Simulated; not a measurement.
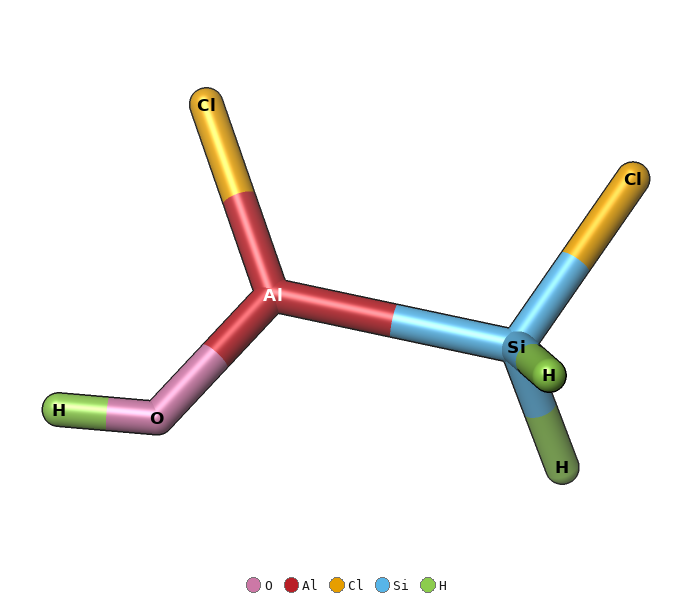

Starting geometry of the run.

The calculation was set up as follows.

```yaml
crystal:
  periodic: [false, false, false]
  atoms:
    - {symbol: O, position_ang: [-1.394577, 1.028553, 1.431371]}
    - {symbol: Al, position_ang: [0.099496, 0.556791, 0.810075]}
    - {symbol: Cl, position_ang: [1.877369, 1.155284, 1.743822]}
    - {symbol: Si, position_ang: [0.104938, -0.833858, -1.194481]}
    - {symbol: Cl, position_ang: [2.057519, -1.245417, -1.729288]}
    - {symbol: H, position_ang: [-1.521675, 1.570943, 2.208746]}
    - {symbol: H, position_ang: [-0.544784, -0.157487, -2.347702]}
    - {symbol: H, position_ang: [-0.586187, -2.132009, -0.978341]}
basis:
  gaussian: {orbitals: def2-SVP}
hamiltonian: {xc: {name: r2SCAN}}
md: {timestep: 1 fs, n_steps: 20, ensemble: nve, temperature: 1500, initial_velocities: maxwell_boltzmann, seed: 68}
```

Command:

```sh
dft run in.yaml --threads 4 --pin off --events-out ev --progress --plain --max-ram 10444MiB
```

What the program printed (its end):

```
mean field -41602.03416724 eV, -1528.8465567744 hartree, gradient 1.2e-5 eV, S^2 0.000000; 1 other end points of the search recorded, 0 dependent functions left out
the calculation of the forces begins
reference -41602.03417798 eV, -1528.8465571693 hartree; 36, 36 occupied and 65, 65 virtual orbitals, 1096 factors
md step    20: t =    20.00 fs  T =   933.7 K  F+E_penalty+E_count = -41602.03416724 eV  E_kin = 0.724124 eV  conserved = -41601.31004338 eV  (29 SCF iters)
Total energy: -41602.03417798 eV, -1528.8465571693 hartree
Atom 0 at    -1.436340     0.852111     1.496872 Å, force     0.549837     1.681667     0.077543 eV/Å
Atom 1 at     0.120918     0.547181     0.793846 Å, force     0.098622    -0.115089     0.693595 eV/Å
Atom 2 at     1.922430     1.245646     1.785703 Å, force    -0.813637    -0.237778    -0.497566 eV/Å
Atom 3 at     0.043156    -0.746452    -1.278620 Å, force     1.776464    -2.237047     2.326194 eV/Å
Atom 4 at     2.066979    -1.337983    -1.704459 Å, force    -0.878147     0.140262     0.134504 eV/Å
Atom 5 at    -1.560407     1.780153     1.843471 Å, force     0.006110    -1.492395    -0.246674 eV/Å
Atom 6 at    -0.320623     0.138167    -2.236424 Å, force    -0.956211     2.090877    -2.563271 eV/Å
Atom 7 at    -0.878247    -1.936951    -1.331381 Å, force     0.216962     0.169504     0.075677 eV/Å
Dipole moment:    -0.480571     0.303967    -0.016264 e Å
```

The run converged.

Cost: the run behind this (8 atoms in its input) took 37 s of wall time on 4 threads (processor not recorded). The program was a development build.
